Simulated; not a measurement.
# Layer-resolved density of states of BiBr₃ bilayer

The density of states of BiBr₃ bilayer, projected onto the atoms of each layer (PBE-D3(BJ), 12 × 12 k-points in the plane). Symbols along the top name the layers, the dashed line is the valence edge. The brightest or darkest 1 % of values share one colour.

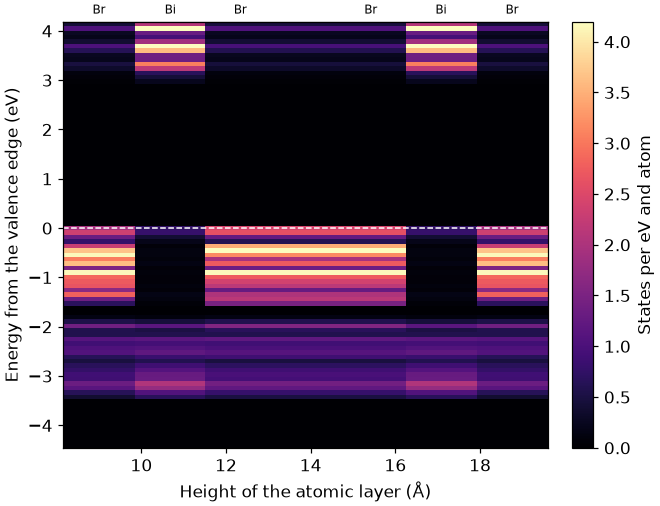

On this mesh of k-points the gap is 2.86 eV, and no layer has states in it. In the top 1 eV of the valence band the Br layers at 9.0, 12.3, 15.4 and 18.8 Å have the most states per atom (2.64 per eV), in the lowest 1 eV of the conduction band the Bi layers at 10.7 and 17.1 Å (1.84). Only some of the empty bands were computed, so the map stops below the last of them and may lack states near its top. Spin–orbit coupling is left out. The sheet is a model: the run doesn't tell whether it can be made.

Run time: 4.3 min on 4 threads of Arm Neoverse V1, shared host (SCF, bands and DOS, PBE-D3(BJ), BiBr3, 16 atoms, k-mesh 12×12×1, cutoff 420 eV).
